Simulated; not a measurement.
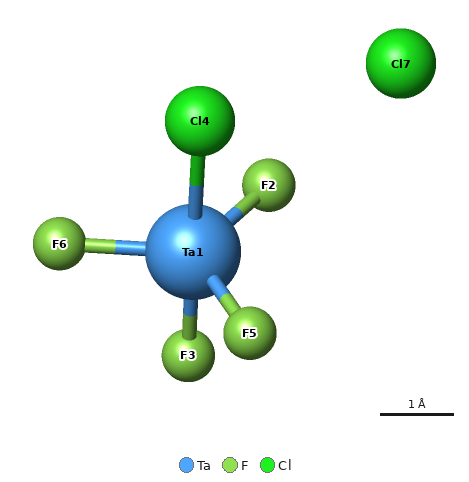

The input geometry (ball-and-stick view, seen at a tilt; atoms are numbered from 1 in the order of the input). Sticks mark near contacts.

**Nudged elastic band, with input and output: TaCl2F4**

TaCl2F4, multiplicity 2, computed with UHF/def2-SVP.

One setting was made poor on purpose. It belongs to a series of runs on one base structure; here: band between the two ends. Figures and captions count atoms from 1; the log counts them from 0 in places.

**Input**
```yaml
crystal:
  periodic: [false, false, false]
  atoms:
    - { symbol: Ta, position_ang: [-0.121368, 0.0, -0.029416] }
    - { symbol: F, position_ang: [1.727616, 0.0, 0.018022] }
    - { symbol: F, position_ang: [-0.119312, 0.0, 1.841918] }
    - { symbol: Cl, position_ang: [-0.096742, 0.0, -2.370829] }
    - { symbol: F, position_ang: [-1.051534, 1.593006, 0.002529] }
    - { symbol: F, position_ang: [-1.051534, -1.593006, 0.002529] }
    - { symbol: Cl, position_ang: [4.942872, 0.0, -0.004754] }
magnetization:
  spin_polarized: true
  initial_magnetization: 1
basis:
  gaussian: { orbitals: def2-SVP }
hamiltonian:
  xc: hf
neb:
  order_check: false
  images: 7
  f_tol: 0.2
  max_iterations: 45
  final_atoms:
    - { symbol: Ta, position_ang: [-0.57012434, 1.4e-07, -0.05244776] }
    - { symbol: F, position_ang: [2.7430979, 1.14e-06, 0.43057092] }
    - { symbol: F, position_ang: [-0.01313078, 1.5e-07, 1.73741306] }
    - { symbol: Cl, position_ang: [0.41823407, 1.4e-07, -2.16711346] }
    - { symbol: F, position_ang: [-1.2480716, 1.74870414, -0.05722501] }
    - { symbol: F, position_ang: [-1.2480706, -1.74870486, -0.05722499] }
    - { symbol: Cl, position_ang: [4.14806335, -8.6e-07, -0.37397377] }
  initial_path:
    images:
      - { positions_ang: [[-0.121368, 0.0, -0.029416], [1.727616, 0.0, 0.018022], [-0.119312, 0.0, 1.841918], [-0.096742, 0.0, -2.370829], [-1.051534, 1.593006, 0.002529], [-1.051534, -1.593006, 0.002529], [4.942872, 0.0, -0.004754]] }
      - { positions_ang: [[-0.09103013, 0.0, -0.02209389], [1.84070785, 0.0, 0.01359952], [-0.08958987, 0.0, 1.8639066], [-0.07243044, 0.0, -2.39565362], [-1.02990463, 1.6126045, 0.001814], [-1.02990463, -1.6126045, 0.001814], [4.70214984, 0.0, -0.0033876]] }
      - { positions_ang: [[-0.06069227, 0.0, -0.01477178], [1.95379971, 0.0, 0.00917704], [-0.05986773, 0.0, 1.8858952], [-0.04811888, 0.0, -2.42047825], [-1.00827526, 1.632203, 0.00109899], [-1.00827526, -1.632203, 0.00109899], [4.46142769, 0.0, -0.0020212]] }
      - { positions_ang: [[-0.0303544, 0.0, -0.00744966], [2.06689156, 0.0, 0.00475456], [-0.0301456, 0.0, 1.9078838], [-0.02380732, 0.0, -2.44530287], [-0.98664589, 1.6518015, 0.00038399], [-0.98664589, -1.6518015, 0.00038399], [4.22070553, 0.0, -0.0006548]] }
      - { positions_ang: [[-1.654e-05, 0.0, -0.00012755], [2.17998341, 0.0, 0.00033208], [-0.00042346, 0.0, 1.9298724], [0.00050424, 0.0, -2.4701275], [-0.96501652, 1.6714, -0.00033102], [-0.96501652, -1.6714, -0.00033102], [3.97998337, 0.0, 0.0007116]] }
      - { positions_ang: [[-0.14254349, 4.0e-08, -0.0132076], [2.32076204, 2.9e-07, 0.10789179], [-0.00360029, 4.0e-08, 1.88175757], [0.1049367, 3.0e-08, -2.39437399], [-1.03578029, 1.69072604, -0.01455451], [-1.03578004, -1.69072621, -0.01455451], [4.02200337, -2.2e-07, -0.09295974]] }
      - { positions_ang: [[-0.28507044, 7.0e-08, -0.02628766], [2.46154066, 5.7e-07, 0.2154515], [-0.00677712, 7.0e-08, 1.83364273], [0.20936916, 7.0e-08, -2.31862048], [-1.10654406, 1.71005207, -0.02877801], [-1.10654356, -1.71005243, -0.028778], [4.06402336, -4.3e-07, -0.18663109]] }
      - { positions_ang: [[-0.42759739, 1.1e-07, -0.03936771], [2.60231928, 8.6e-07, 0.32301121], [-0.00995395, 1.1e-07, 1.7855279], [0.31380162, 1.0e-07, -2.24286697], [-1.17730783, 1.72937811, -0.04300151], [-1.17730708, -1.72937864, -0.04300149], [4.10604336, -6.5e-07, -0.28030243]] }
      - { positions_ang: [[-0.57012434, 1.4e-07, -0.05244776], [2.7430979, 1.14e-06, 0.43057092], [-0.01313078, 1.5e-07, 1.73741306], [0.41823407, 1.4e-07, -2.16711346], [-1.2480716, 1.74870414, -0.05722501], [-1.2480706, -1.74870486, -0.05722499], [4.14806335, -8.6e-07, -0.37397377]] }
```

Machine: 4 threads of Arm Neoverse V2, 24 GiB of memory available, shared host.

Launch command:
```bash
dft run input.yaml --threads 4 --pin off --max-ram 5120MiB --backend cpu --events-out ev --progress --plain --runs-dir out
```

**The program's output**
```
Engine: dft, aarch64-unknown-linux-gnu
Functional definition: HF
  exchange = exact_x
  correlation = 0
1241 factors; integrals over basis functions are off by at most 2.7e-4 eV
mean field evaluation 1: about -37348.7746 eV, gradient 4.4e1 eV
mean field evaluation 2: about -37348.7809 eV, gradient 4.4e1 eV
mean field evaluation 4: about -37355.9040 eV, gradient 1.7e0 eV
mean field evaluation 8: about -37355.9235 eV, gradient 9.0e-2 eV
mean field evaluation 16: about -37355.9410 eV, gradient 7.6e-2 eV
mean field evaluation 32: about -37318.2613 eV, gradient 1.8e1 eV
mean field evaluation 64: about -37355.9329 eV, gradient 9.6e-2 eV
mean field evaluation 96: about -37354.7979 eV, gradient 1.3e1 eV
mean field evaluation 128: about -37355.8903 eV, gradient 1.7e0 eV
mean field evaluation 160: about -37355.8925 eV, gradient 1.8e0 eV
mean field evaluation 192: about -37355.9500 eV, gradient 4.8e-8 eV
mean field -37355.94998355 eV, -1372.8058411233 hartree, gradient 4.8e-8 eV, S^2 0.755412; 5 other end points of the search recorded, 0 dependent functions left out
the calculation of the forces begins
reference -37355.94998355 eV, -1372.8058411233 hartree; 42, 41 occupied and 82, 83 virtual orbitals, 1241 factors
1244 factors; integrals over basis functions are off by at most 1.0e-3 eV
mean field evaluation 224: about -37351.1206 eV, gradient 3.4e-1 eV
mean field evaluation 256: about -37346.2063 eV, gradient 4.1e1 eV
mean field evaluation 288: about -37343.8794 eV, gradient 3.0e1 eV
mean field evaluation 320: about -37346.7469 eV, gradient 1.6e0 eV
mean field -37352.52876233 eV, -1372.6801135624 hartree, gradient 2.6e-5 eV, S^2 0.753210; 0 other end points of the search recorded, 0 dependent functions left out
[... from here on the field's lines of each further geometry are left out, up to the last ...]
NEB iter   1: max|band force component| = 9.493e0 eV/Å  barrier→ = 4.1444 eV  barrier← = 0.7231 eV  Δτ_max = 0.2000 Å  (2492 SCF iters)
NEB iter   2: max|band force component| = 3.763e0 eV/Å  barrier→ = 3.6869 eV  barrier← = 0.2657 eV  Δτ_max = 0.1969 Å  (499 SCF iters)
NEB iter   3: max|band force component| = 1.870e0 eV/Å  barrier→ = 3.6021 eV  barrier← = 0.1809 eV  Δτ_max = 0.1903 Å  (504 SCF iters)
NEB iter   4: max|band force component| = 3.935e-1 eV/Å  barrier→ = 3.5070 eV  barrier← = 0.0858 eV  CI = image 5  Δτ_max = 0.1858 Å  (464 SCF iters)
NEB iter   5: max|band force component| = 6.736e0 eV/Å  barrier→ = 3.7413 eV  barrier← = 0.3201 eV  CI = image 4  Δτ_max = 0.2000 Å  (527 SCF iters)
NEB iter   6: max|band force component| = 2.250e0 eV/Å  barrier→ = 3.5576 eV  barrier← = 0.1364 eV  CI = image 5  Δτ_max = 0.1510 Å  (484 SCF iters)
NEB iter   7: max|band force component| = 2.549e0 eV/Å  barrier→ = 3.7679 eV  barrier← = 0.3467 eV  CI = image 5  Δτ_max = 0.0760 Å  (538 SCF iters)
NEB iter   8: max|band force component| = 2.372e0 eV/Å  barrier→ = 3.7856 eV  barrier← = 0.3644 eV  CI = image 5  Δτ_max = 0.1500 Å  (524 SCF iters)
NEB iter   9: max|band force component| = 2.034e0 eV/Å  barrier→ = 3.8273 eV  barrier← = 0.4060 eV  CI = image 5  Δτ_max = 0.2000 Å  (539 SCF iters)
NEB iter  10: max|band force component| = 1.316e0 eV/Å  barrier→ = 3.8721 eV  barrier← = 0.4508 eV  CI = image 5  Δτ_max = 0.2000 Å  (547 SCF iters)
NEB iter  11: max|band force component| = 5.634e-1 eV/Å  barrier→ = 3.9028 eV  barrier← = 0.4816 eV  CI = image 5  Δτ_max = 0.1681 Å  (506 SCF iters)
NEB iter  12: max|band force component| = 4.777e-1 eV/Å  barrier→ = 3.8772 eV  barrier← = 0.4560 eV  CI = image 5  Δτ_max = 0.0861 Å  (663 SCF iters)
the calculation of the forces begins
reference -37352.52328172 eV, -1372.6799121535 hartree; 42, 41 occupied and 82, 83 virtual orbitals, 1243 factors
1245 factors; integrals over basis functions are off by at most 4.9e-4 eV
mean field evaluation 3392: about -37348.8440 eV, gradient 1.3e1 eV
mean field evaluation 3424: about -37346.6473 eV, gradient 1.3e1 eV
mean field evaluation 3456: about -37350.7880 eV, gradient 4.0e0 eV
mean field evaluation 3488: about -37348.6705 eV, gradient 1.4e1 eV
mean field evaluation 3520: about -37350.3537 eV, gradient 3.4e-1 eV
mean field evaluation 3552: about -37349.2089 eV, gradient 3.4e0 eV
mean field evaluation 3584: about -37345.4756 eV, gradient 3.2e1 eV
mean field -37352.07899577 eV, -1372.6635849462 hartree, gradient 2.4e-5 eV, S^2 0.963968; 1 other end points of the search recorded, 0 dependent functions left out
the calculation of the forces begins
reference -37352.07899577 eV, -1372.6635849462 hartree; 42, 41 occupied and 82, 83 virtual orbitals, 1245 factors
NEB iter  13: max|band force component| = 1.201e-1 eV/Å  barrier→ = 3.8710 eV  barrier← = 0.4498 eV  CI = image 5  Δτ_max = 0.0000 Å  (2115 SCF iters)
```

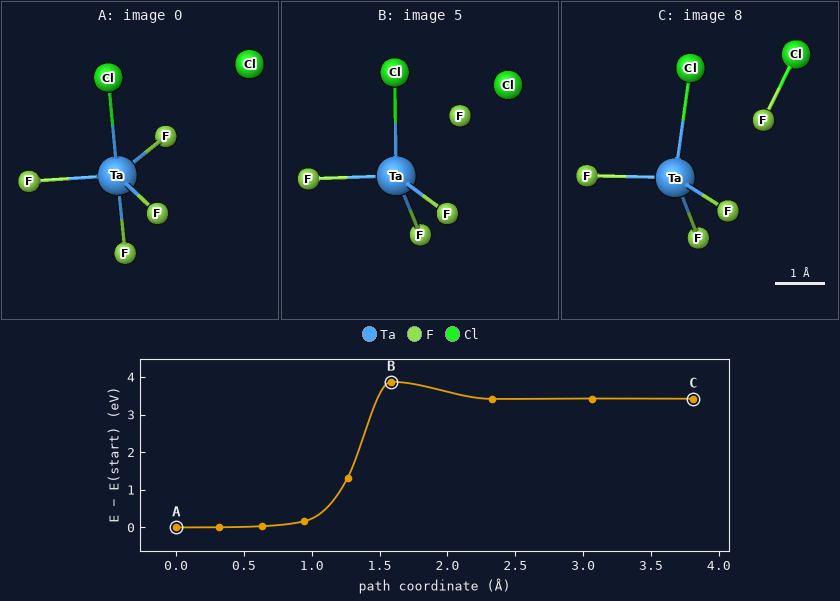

Images of the last band (counted from 0; ball-and-stick, seen at a tilt) above the energy along the path; the line is a cubic interpolation that uses the forces. The highest image is number 5, 3.871 eV above the start and 0.450 eV above the end (the climbing image); the end lies 3.421 eV above the start. The path is 3.81 Å long. The band converged in 13 iterations.

```
Total energy: -37352.07899577 eV, -1372.6635849462 hartree
Atom 0 at    -0.292611     0.000003    -0.053271 Å, force     0.020377    -0.000028     0.005372 eV/Å
Atom 1 at     2.179766    -0.000000    -0.100861 Å, force     0.059618     0.000006     0.060345 eV/Å
Atom 2 at     0.298264    -0.000001     1.729738 Å, force    -0.016216    -0.000004    -0.023070 eV/Å
Atom 3 at     0.094572    -0.000007    -2.358334 Å, force     0.011002     0.000020    -0.028822 eV/Å
Atom 4 at    -1.013412     1.722696     0.033378 Å, force     0.022006     0.008285     0.014604 eV/Å
Atom 5 at    -1.013410    -1.722692     0.033368 Å, force     0.022001    -0.008278     0.014635 eV/Å
Atom 6 at     3.976831     0.000001     0.175982 Å, force    -0.118788    -0.000002    -0.043063 eV/Å
Dipole moment:     0.440725     0.000006     0.042481 e Å
this run last wrote the band of iteration 13 to [file]
```

**The last band as extended XYZ (Å, eV, eV/Å)**
```
7
Properties=species:S:1:pos:R:3:forces:R:3 image=0 energy=-37355.94998
Ta   -0.1214    0.0000   -0.0294   -0.0052   0.0000   0.0016
F     1.7276    0.0000    0.0180    0.0016   0.0000  -0.0024
F    -0.1193    0.0000    1.8419   -0.0043   0.0000   0.0021
Cl   -0.0967    0.0000   -2.3708    0.0016   0.0000  -0.0060
F    -1.0515    1.5930    0.0025    0.0014   0.0020   0.0026
F    -1.0515   -1.5930    0.0025    0.0014  -0.0020   0.0026
Cl    4.9429    0.0000   -0.0048    0.0034   0.0000  -0.0004
7
Properties=species:S:1:pos:R:3:forces:R:3 image=1 energy=-37355.94645
Ta   -0.1039    0.0000   -0.0573    0.0395  -0.0001   0.0242
F     1.7436    0.0000   -0.1276    0.0192   0.0000   0.0465
F     0.0179    0.0000    1.8107    0.0039   0.0000  -0.0248
Cl   -0.1889    0.0000   -2.3978   -0.0594   0.0001   0.0065
F    -1.0250    1.5961    0.0345   -0.0172  -0.0154  -0.0278
F    -1.0250   -1.5961    0.0345   -0.0173   0.0154  -0.0277
Cl    4.8112    0.0000    0.1630    0.0312   0.0000   0.0031
7
Properties=species:S:1:pos:R:3:forces:R:3 image=2 energy=-37355.91800
Ta   -0.0679    0.0000   -0.0623   -0.0023   0.0000  -0.0474
F     1.7759    0.0000   -0.1985    0.0151   0.0000   0.0345
F     0.1577    0.0000    1.7945   -0.0499   0.0000   0.0205
Cl   -0.1787    0.0000   -2.4012   -0.1096   0.0000  -0.0068
F    -1.0046    1.5842    0.0580   -0.0095  -0.0184  -0.0125
F    -1.0046   -1.5842    0.0580   -0.0095   0.0184  -0.0125
Cl    4.5522    0.0000    0.2115    0.1657   0.0000   0.0243
7
Properties=species:S:1:pos:R:3:forces:R:3 image=3 energy=-37355.78445
Ta   -0.0511    0.0000   -0.0567    0.2191   0.0000  -0.0399
F     1.8036    0.0000   -0.1555   -0.5252   0.0000  -0.1046
F     0.2346    0.0000    1.7883   -0.2461   0.0000   0.1426
Cl   -0.0412    0.0000   -2.3905   -0.1843   0.0000  -0.1063
F    -1.0008    1.5821    0.0473    0.0505  -0.1923   0.0119
F    -1.0008   -1.5821    0.0473    0.0505   0.1923   0.0119
Cl    4.2857    0.0000    0.1798    0.6355   0.0000   0.0843
7
Properties=species:S:1:pos:R:3:forces:R:3 image=4 energy=-37354.63089
Ta   -0.1326    0.0000   -0.0543    3.8870   0.0000  -0.1848
F     1.9360    0.0000   -0.1256   -6.0251   0.0000  -0.3243
F     0.2967    0.0000    1.7435   -0.4372   0.0000   0.3701
Cl    0.0632    0.0000   -2.3537   -0.2686   0.0000  -0.0953
F    -1.0017    1.6609    0.0454    0.2804  -1.4150  -0.0347
F    -1.0017   -1.6609    0.0454    0.2804   1.4150  -0.0346
Cl    4.0701    0.0000    0.1593    2.2830   0.0000   0.3035
7
Properties=species:S:1:pos:R:3:forces:R:3 image=5 energy=-37352.07900
Ta   -0.2926    0.0000   -0.0533    0.0204   0.0000   0.0054
F     2.1798    0.0000   -0.1009    0.0596   0.0000   0.0603
F     0.2983    0.0000    1.7297   -0.0162   0.0000  -0.0231
Cl    0.0946    0.0000   -2.3583    0.0110   0.0000  -0.0288
F    -1.0134    1.7227    0.0334    0.0220   0.0083   0.0146
F    -1.0134   -1.7227    0.0334    0.0220  -0.0083   0.0146
Cl    3.9768    0.0000    0.1760   -0.1188   0.0000  -0.0431
7
Properties=species:S:1:pos:R:3:forces:R:3 image=6 energy=-37352.53365
Ta   -0.5160    0.0000   -0.0719   -0.0469   0.0000   0.0020
F     2.6633    0.0000   -0.3337    0.0555   0.0000   0.0032
F     0.3981    0.0000    1.5694    0.0161   0.0000  -0.0071
Cl   -0.0200    0.0000   -2.3486   -0.0112   0.0000  -0.0209
F    -1.1747    1.7506    0.0735    0.0013   0.0101   0.0066
F    -1.1747   -1.7506    0.0735    0.0013  -0.0101   0.0066
Cl    4.0540    0.0000    0.4976   -0.0160   0.0000   0.0097
7
Properties=species:S:1:pos:R:3:forces:R:3 image=7 energy=-37352.52328
Ta   -0.6044    0.0000   -0.0691   -0.0056   0.0000   0.0032
F     2.7486    0.0000    0.0605   -0.0074   0.0000  -0.0037
F     0.1558    0.0000    1.6460    0.0003   0.0000   0.0035
Cl    0.1178    0.0000   -2.2862    0.0023   0.0000  -0.0062
F    -1.2768    1.7495    0.0101    0.0015  -0.0002   0.0005
F    -1.2768   -1.7495    0.0101    0.0015   0.0002   0.0005
Cl    4.3659    0.0000    0.0887    0.0076   0.0000   0.0022
7
Properties=species:S:1:pos:R:3:forces:R:3 image=8 energy=-37352.52876
Ta   -0.5701    0.0000   -0.0524   -0.0064   0.0000  -0.0079
F     2.7431    0.0000    0.4306    0.0029   0.0000  -0.0008
F    -0.0131    0.0000    1.7374    0.0041   0.0000   0.0193
Cl    0.4182    0.0000   -2.1671    0.0017   0.0000  -0.0063
F    -1.2481    1.7487   -0.0572    0.0003   0.0125  -0.0023
F    -1.2481   -1.7487   -0.0572    0.0003  -0.0125  -0.0023
Cl    4.1481    0.0000   -0.3740   -0.0029   0.0000   0.0002
```

**Summary**

```json
{"quantity": "outcome", "value": "converged"}
{"quantity": "highest image above the start", "value": "3.871 eV"}
{"quantity": "highest image above the end", "value": "0.450 eV"}
{"quantity": "wall time", "value": "6.7 min (CPU time 25 min)"}
{"quantity": "peak memory", "value": "0.54 GiB"}
```

**Notes**

A deliberately poor setting: loose force. ⟨S²⟩ is 0.96 against 0.75 for a pure state: the solution is spin-contaminated. Whether the highest image is a saddle point, and of what order, was not checked.
